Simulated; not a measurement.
# Interface layers in Ti/MgO/Ti, part 2 of 6

The clean Ti/MgO/Ti junction against two with a changed interface. Both electrodes are Ti hcp(0001); the barrier is MgO rock salt(111) (O and O faces). In the first transport cell, after relaxation, the nearest pair of electrode and barrier is Ti–O at 1.82 Å, along the normal, at the lower face and Ti–O at 1.81 Å, along the normal, at the upper one. Added layers are forced onto the same net, whatever their own spacing. All share a net of side 2.93 Å, which strains the lower electrode by +0.0 % and the barrier by -2.5 %, against typed lattice constants near PBE's. The first steps treat the bulk electrodes alone.

PBE DFT, plane waves, PAW files (the session's first sound run).

So far: Set-up; The strained electrode.

### 3. Relaxing the interfaces, 15 atoms

System of this step: Ti/MgO/Ti. The cell holds 15 atoms: 8 Ti, 4 O and 3 Mg. Its edges and angles: a = 2.930 Å, b = 2.930 Å, c = 42.060 Å, α = 90.0°, β = 90.0°, γ = 120.0°. Vacuum lies along c.

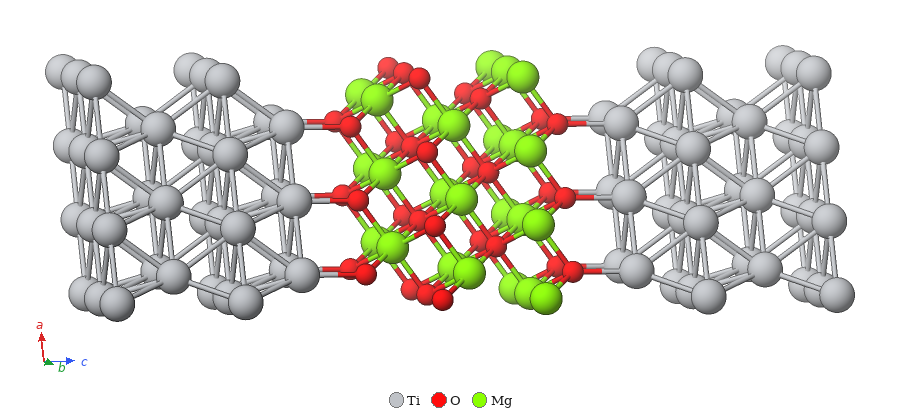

The cell of this step (titanium light grey, oxygen red, magnesium green). 3×2×1 cells are drawn. Some periodic images of atoms are drawn too.

The starting distances are typed guesses, too rough for a quantity that is exponential in distance. A short slab in vacuum serves: only the barrier and the layers next to it are taken over, and later cells can add or drop layers in the barrier's middle. The dipole correction removes the field that unlike faces would set up across the vacuum.

Contents of input.yaml:

```yaml
crystal:
  lattice:
    - [2.93, 0.0, 0.0]
    - [-1.465, 2.5374544331, 0.0]
    - [0.0, 0.0, 42.0601636222]
  atoms:
    - { symbol: Ti, position: [0.0, 0.0, 0.1902037299] }
    - { symbol: Ti, position: [0.33333333, 0.66666667, 0.2454816889] }
    - { symbol: Ti, position: [0.0, 0.0, 0.3007596479] }
    - { symbol: Ti, position: [0.33333333, 0.66666667, 0.3560376069] }
    - { symbol: O, position: [0.33333333, 0.66666667, 0.4109589339] }
    - { symbol: Mg, position: [0.66666667, 0.33333333, 0.4406392892] }
    - { symbol: O, position: [0.0, 0.0, 0.4703196446] }
    - { symbol: Mg, position: [0.33333333, 0.66666667, 0.5] }
    - { symbol: O, position: [0.66666667, 0.33333333, 0.5296803554] }
    - { symbol: Mg, position: [0.0, 0.0, 0.5593607108] }
    - { symbol: O, position: [0.33333333, 0.66666667, 0.5890410661] }
    - { symbol: Ti, position: [0.33333333, 0.66666667, 0.6439623931] }
    - { symbol: Ti, position: [0.0, 0.0, 0.6992403521] }
    - { symbol: Ti, position: [0.33333333, 0.66666667, 0.7545183111] }
    - { symbol: Ti, position: [0.0, 0.0, 0.8097962701] }
kpoints:
  mp_grid: { grid: [12, 12, 1] }
scf:
  occupations: { method: fermi_dirac, width: 0.1 }
  max_iter: 150
hamiltonian:
  xc: pbe
efield:
  axis: 3
  dipole_correction: true
relax:
  f_tol: 0.04
  max_steps: 60
output:
  forces: true
```

On the command line:

```console
$ dft run input.yaml --threads 4 --pin off --max-ram 12288MiB --backend cpu --events-out ev --progress --plain --runs-dir out
```

Numbers of over 12 decimals in the logs are rounded to 6 here.

The log of the run:

```text
[...]
Crystal: 15 atoms, lattice volume = 312.706 Å³
Basis set: ecut = 420 eV, 6021 PW (Γ), exchange–correlation on 40×40×576 points (8 copies of the dense FFT grid, shifted against one another)
Bands: 90, of which v1, the nominal top of the filled ones, is band 75 counted from 1 (74 counted from 0)
Symmetry: 6 space group operations
[...]
k-points: 19 of 144 (time reversal used)
[...]
SCF iter   1: F=—  HF=-28043.459600 eV  |F-HF|=—  |Δ(HF+E_count)|=         —  Δρ=1.67e-2  dr2=1.51e1  ethr=1.77e-3  p=0.000 e·Å  D=1.72e-4 V/Å  ΔV_dip=-0.01 eV  dr2_dipole=6.31e-2  V_vac-E_F(+/−)=4.09/4.09 eV  ⟨swp⟩=8.1  Hψ=7074  notcnv=0
efield: sawtooth ramp at fractional position 0.9500 (placed from the atoms, in the widest stretch of the axis that holds none; the zero of the levels goes with the place), width 0.1000; the density the first Hamiltonian is built on has a dipole p = 0.000 e·Å; the dipole correction subtracts the counter field D = 1.72e-4 V/Å, which shifts the + side's vacuum level by -0.01 eV against the − side's; the planar-averaged density in the ramp window peaks in size at 1.7e-4 e/Å³
[...]
SCF iter   2: F=—  HF=-28043.354348 eV  |F-HF|=—  |Δ(HF+E_count)|=   1.05e-1  Δρ=3.79e-3  dr2=4.78e-1  ethr=1.77e-3  p=0.000 e·Å  D=1.01e-4 V/Å  ΔV_dip=-0.00 eV  dr2_dipole=3.07e-4  V_vac-E_F(+/−)=4.37/4.37 eV  ⟨swp⟩=1.6  Hψ=2026  notcnv=0
[...]
SCF iter   7: F=-28043.364490 eV  HF=-28043.364494 eV  |F-HF|=3.90e-6  |Δ(HF+E_count)|=   1.02e-6  Δρ=2.24e-5  dr2=5.83e-6  ethr=2.67e-8  p=0.000 e·Å  D=4.70e-6 V/Å  ΔV_dip=-0.00 eV  dr2_dipole=6.16e-9  V_vac-E_F(+/−)=4.43/4.43 eV  ⟨swp⟩=4.7  Hψ=5021  notcnv=0
WARN: efield: at this solve's end the planar-averaged density reaches 2.62e-5 e/Å³ inside the ramp window [0.9262, 0.0738] (bound 1e-5 e/Å³); the window's nearer edge stands 4.90 Å from this solve's nearest atom along the axis. Its work functions, free energy, forces, stress, dipole, levels and responses can be off, and this figure does not tell by how much. A short vacuum, a low `basis.ecutwfc` or `basis.ecutrho_ratio` and negative occupations (`scf.occupations.method`) can put density there. See the manual's quickstart, § The vacuum guard
SCF 1 converged in 7 iterations: F = -28043.364490 eV  dr2 = 5.83e-6
[...]
relax step   1: F+E_penalty+E_count = -28043.36448978 eV  Δ(F+E_penalty+E_count) = +0.000e0 eV  max|allowed force component| = 3.784e0 eV/Å  Δτ_max = 0.0000 Å  (7 SCF iters, dr2 threshold 4.00e-5 eV, accepted)
[...]
SCF iter   1: F=—  HF=-28045.789025 eV  |F-HF|=—  |Δ(HF+E_count)|=         —  Δρ=1.89e-2  dr2=9.50e0  ethr=3.10e-3  p=0.000 e·Å  D=4.70e-6 V/Å  ΔV_dip=-0.00 eV  dr2_dipole=5.20e-7  V_vac-E_F(+/−)=4.37/4.37 eV  ⟨swp⟩=5.0  Hψ=3936  notcnv=0
efield: sawtooth ramp at fractional position 0.9500 (handed on by an earlier solve), width 0.1000; the density the first Hamiltonian is built on has a dipole p = 0.000 e·Å; the dipole correction subtracts the counter field D = 4.70e-6 V/Å, which shifts the + side's vacuum level by -0.00 eV against the − side's; the planar-averaged density in the ramp window peaks in size at 2.3e-5 e/Å³
[...]
SCF iter   2: F=—  HF=-28045.653009 eV  |F-HF|=—  |Δ(HF+E_count)|=   1.36e-1  Δρ=1.15e-2  dr2=2.31e0  ethr=3.10e-3  p=0.000 e·Å  D=1.32e-6 V/Å  ΔV_dip=-0.00 eV  dr2_dipole=3.02e-6  V_vac-E_F(+/−)=4.42/4.42 eV  ⟨swp⟩=2.2  Hψ=2706  notcnv=0
[...]
SCF iter   7: F=-28045.437864 eV  HF=-28045.437869 eV  |F-HF|=4.98e-6  |Δ(HF+E_count)|=   1.83e-7  Δρ=4.89e-5  dr2=1.06e-5  ethr=4.59e-8  p=-0.000 e·Å  D=-6.38e-7 V/Å  ΔV_dip=0.00 eV  dr2_dipole=2.42e-10  V_vac-E_F(+/−)=4.42/4.42 eV  ⟨swp⟩=5.0  Hψ=4967  notcnv=0
[...]
SCF 2 converged in 7 iterations: F = -28045.437864 eV  dr2 = 1.06e-5
relax step   2: F+E_penalty+E_count = -28045.43786367 eV  Δ(F+E_penalty+E_count) = -2.073e0 eV  max|allowed force component| = 3.090e0 eV/Å  Δτ_max = 0.1948 Å  (7 SCF iters, dr2 threshold 1.00e-4 eV, accepted)
SCF iter   1: F=—  HF=-28046.614592 eV  |F-HF|=—  |Δ(HF+E_count)|=         —  Δρ=2.13e-2  dr2=8.65e0  ethr=3.10e-3  p=-0.000 e·Å  D=-6.36e-7 V/Å  ΔV_dip=0.00 eV  dr2_dipole=1.57e-5  V_vac-E_F(+/−)=4.35/4.35 eV  ⟨swp⟩=5.0  Hψ=4465  notcnv=0
[...]
SCF iter   7: F=-28045.933219 eV  HF=-28045.933230 eV  |F-HF|=1.11e-5  |Δ(HF+E_count)|=   8.87e-5  Δρ=7.97e-5  dr2=2.42e-5  ethr=6.67e-8  p=-0.000 e·Å  D=-6.54e-6 V/Å  ΔV_dip=0.00 eV  dr2_dipole=3.79e-9  V_vac-E_F(+/−)=4.42/4.42 eV  ⟨swp⟩=4.6  Hψ=7512  notcnv=0
[...]
SCF 3 converged in 7 iterations: F = -28045.933219 eV  dr2 = 2.42e-5
relax step   3: F+E_penalty+E_count = -28045.93321917 eV  Δ(F+E_penalty+E_count) = -4.954e-1 eV  max|allowed force component| = 3.485e0 eV/Å  Δτ_max = 0.1949 Å  (7 SCF iters, dr2 threshold 1.00e-4 eV, accepted)
[...]
relax step   4: F+E_penalty+E_count = -28046.45414939 eV  Δ(F+E_penalty+E_count) = -5.209e-1 eV  max|allowed force component| = 2.375e-1 eV/Å  Δτ_max = 0.1950 Å  (7 SCF iters, dr2 threshold 1.00e-4 eV, accepted)
[...]
relax step   5: F+E_penalty+E_count = -28046.60515353 eV  Δ(F+E_penalty+E_count) = -1.510e-1 eV  max|allowed force component| = 9.321e-2 eV/Å  Δτ_max = 0.1950 Å  (9 SCF iters, dr2 threshold 3.53e-6 eV, accepted)
[...]
relax step   6: F+E_penalty+E_count = -28046.66226718 eV  Δ(F+E_penalty+E_count) = -5.711e-2 eV  max|allowed force component| = 7.353e-2 eV/Å  Δτ_max = 0.1953 Å  (10 SCF iters, accepted)
[...]
SCF iter   9: F=-28046.665341 eV  HF=-28046.665341 eV  |F-HF|=2.63e-8  |Δ(HF+E_count)|=   4.18e-8  Δρ=2.34e-6  dr2=1.86e-8  ethr=6.67e-11  p=-0.000 e·Å  D=-1.25e-5 V/Å  ΔV_dip=0.00 eV  dr2_dipole=2.75e-12  V_vac-E_F(+/−)=4.40/4.40 eV  ⟨swp⟩=5.3  Hψ=5516  notcnv=0
SCF 7 converged in 9 iterations: F = -28046.665341 eV  dr2 = 1.86e-8
relax step   7: F+E_penalty+E_count = -28046.66534124 eV  Δ(F+E_penalty+E_count) = -3.074e-3 eV  max|allowed force component| = 2.545e-2 eV/Å  Δτ_max = 0.0375 Å  (9 SCF iters, accepted)
SCF converged after 9 iterations
Free energy (F): -28046.665341 eV
[...]
Internal energy: -28046.278567 eV  (E = F + TS)
E sigma→0 (E₀):  -28046.471954 eV
Entropy (-TS):   -0.386774 eV (-25.785 meV/atom)
Fermi energy:    6.596566 eV
Dipole field:    D = -0.000011 V/Å  (p = -0.000019 e·Å, saw-weighted, corrected)
Work function:   Φ+ = 4.3992 eV   Φ− = 4.3988 eV
Levels:          The Fermi level and band energies are counted from a zero that moves with the ramp; work functions are not
[...]
--- Forces (eV/Å), atoms counted from 1 ---
  atom   1  Ti     0.00000000    -0.00000000    -0.00200021
  atom   2  Ti     0.00000000     0.00000000    -0.00171630
  atom   3  Ti     0.00000000    -0.00000000     0.01509098
  atom   4  Ti     0.00000000     0.00000000     0.02069265
  atom   5  O      0.00000000    -0.00000000    -0.02516288
  atom   6  Mg     0.00000000     0.00000000    -0.00537116
  atom   7  O      0.00000000     0.00000000     0.00375391
  atom   8  Mg     0.00000000     0.00000000     0.00016996
  atom   9  O     -0.00000000    -0.00000000    -0.00394572
  atom  10  Mg     0.00000000    -0.00000000     0.00523199
  atom  11  O      0.00000000     0.00000000     0.02544775
  atom  12  Ti     0.00000000     0.00000000    -0.02067741
  atom  13  Ti     0.00000000    -0.00000000    -0.01499731
  atom  14  Ti     0.00000000     0.00000000     0.00125967
  atom  15  Ti     0.00000000    -0.00000000     0.00223162
  max |Σ_I F_I| component: 7.55e-6 eV/Å
--- Relaxed structure (7 steps of the walk, 7 accepted, 0 SCFs on fresh bases) ---
  F+E_penalty+E_count = -28046.66534124 eV   max|allowed force component| = 2.545e-2 eV/Å
  atoms:
    - { symbol: Ti, position: [3.786000738119813e-17, -1.727013635679919e-17, 0.206219] }
    - { symbol: Ti, position: [0.333333, 0.666667, 0.258052] }
    - { symbol: Ti, position: [3.491837876496361e-17, -1.7270136356799196e-17, 0.314929] }
    - { symbol: Ti, position: [0.333333, 0.666667, 0.370558] }
    - { symbol: O, position: [0.333333, 0.666667, 0.413719] }
    - { symbol: Mg, position: [0.666667, 0.333333, 0.441063] }
    - { symbol: O, position: [1.2739068262906579e-17, -1.727013635679921e-17, 0.470573] }
    - { symbol: Mg, position: [0.333333, 0.666667, 0.500014] }
    - { symbol: O, position: [0.666667, 0.333333, 0.529459] }
    - { symbol: Mg, position: [1.1709686404702629e-17, -1.7270136356799608e-17, 0.558968] }
    - { symbol: O, position: [0.333333, 0.666667, 0.586302] }
    - { symbol: Ti, position: [0.333333, 0.666667, 0.629444] }
    - { symbol: Ti, position: [-1.0285136533604975e-17, -1.7270136356799192e-17, 0.685047] }
    - { symbol: Ti, position: [0.333333, 0.666667, 0.741910] }
[...]
```

Wall time 78 s (4 threads of Arm Neoverse V2, shared host); peak memory 1.1 GiB.

This run has no spin polarisation, although Ti can carry a moment.

The steps of the relaxation:

```
step  energy less that of the first step (eV)  largest force component (eV/Å)
   1                                   0.0000                          3.7836
   2                                  -2.0734                          3.0898
   3                                  -2.5687                          3.4848
   4                                  -3.0897                          0.2375
   5                                  -3.2407                          0.0932
   6                                  -3.2978                          0.0735
   7                                  -3.3009                          0.0254
```

The run keeps the 6 symmetry operations that it works with, so distortions that break them were not tested.

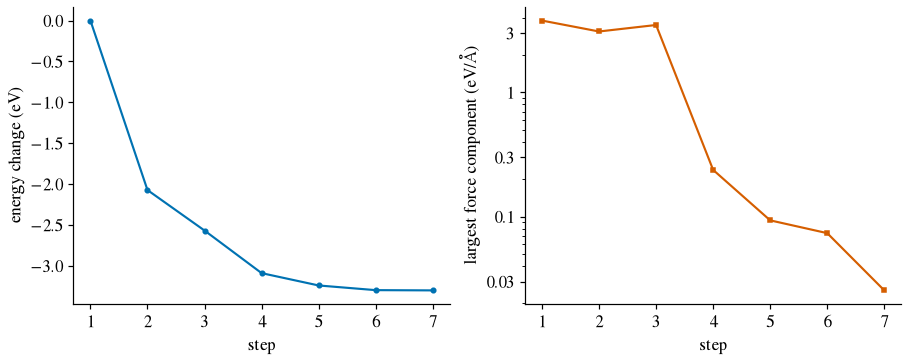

Energy and largest force along the relaxation.

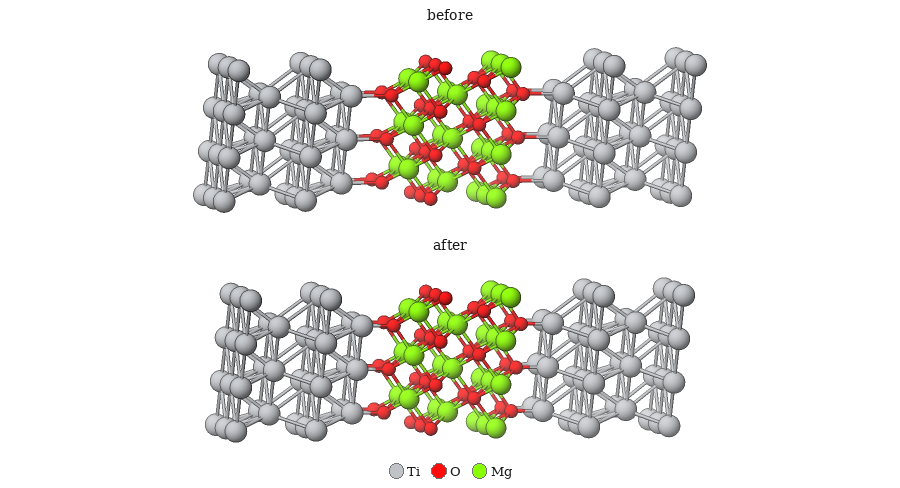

Before and after, at one scale.

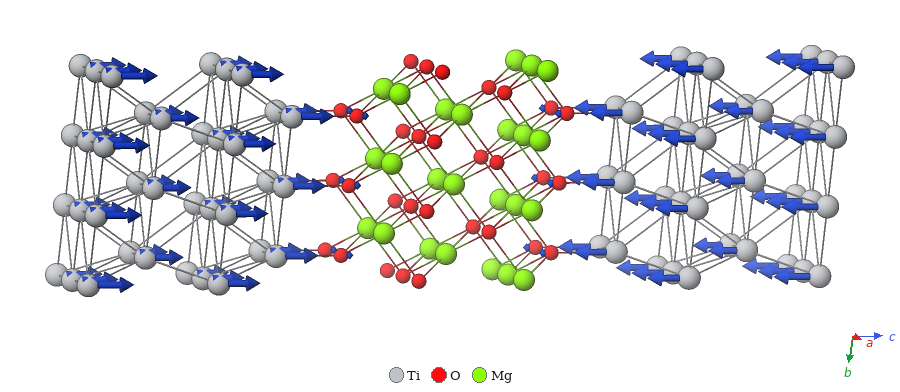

Displacements in the relaxation, exaggerated; the longest in the cell stands for 0.68 Å. 2×3×1 cells are drawn. Some periodic images of atoms are drawn too.

The atoms that moved most (Å):

```
atom     dx     dy      dz  length
Ti15  0.000  0.000  -0.675   0.675
 Ti1  0.000  0.000   0.674   0.674
 Ti4  0.000  0.000   0.611   0.611
Ti12  0.000  0.000  -0.611   0.611
Ti13  0.000  0.000  -0.597   0.597
 Ti3  0.000  0.000   0.596   0.596
Ti14  0.000  0.000  -0.530   0.530
 Ti2  0.000  0.000   0.529   0.529
```

Final coordinates:

```cif
data_structure
_symmetry_space_group_name_H-M 'P 1'
_symmetry_Int_Tables_number 1
_cell_length_a 2.9300
_cell_length_b 2.9300
_cell_length_c 42.0602
_cell_angle_alpha 90.000
_cell_angle_beta 90.000
_cell_angle_gamma 120.000
_cell_volume 312.71
loop_
_atom_site_label
_atom_site_type_symbol
_atom_site_fract_x
_atom_site_fract_y
_atom_site_fract_z
_atom_site_occupancy
Ti1 Ti 0.00000 0.00000 0.20622 1
Ti2 Ti 0.33333 0.66667 0.25805 1
Ti3 Ti 0.00000 0.00000 0.31493 1
Ti4 Ti 0.33333 0.66667 0.37056 1
O5 O 0.33333 0.66667 0.41372 1
Mg6 Mg 0.66667 0.33333 0.44106 1
O7 O 0.00000 0.00000 0.47057 1
Mg8 Mg 0.33333 0.66667 0.50001 1
O9 O 0.66667 0.33333 0.52946 1
Mg10 Mg 0.00000 0.00000 0.55897 1
O11 O 0.33333 0.66667 0.58630 1
Ti12 Ti 0.33333 0.66667 0.62944 1
Ti13 Ti 0.00000 0.00000 0.68505 1
Ti14 Ti 0.33333 0.66667 0.74191 1
Ti15 Ti 0.00000 0.00000 0.79374 1
```

Numbers from this step:

```yaml
free_energy: -28046.6653 eV
fermi_energy: 6.597 eV
```

The largest force component on a free atom ends at 0.025 eV/Å. At one or more of this run's solves the program warned of density in the dipole ramp over its bound, where dipole, forces and levels can be off.

(Part 2 of 6 ends here.)

[Logs are printed without paths, hosts, clocks, repeated set-up lines and the standing remarks that a program may print on its own settings, such as how far it seeks lower states.]

[Hosts, paths, dates, database ids (printed as entryN), source tags and the programs' standing remarks are cut or masked in the printed files.]
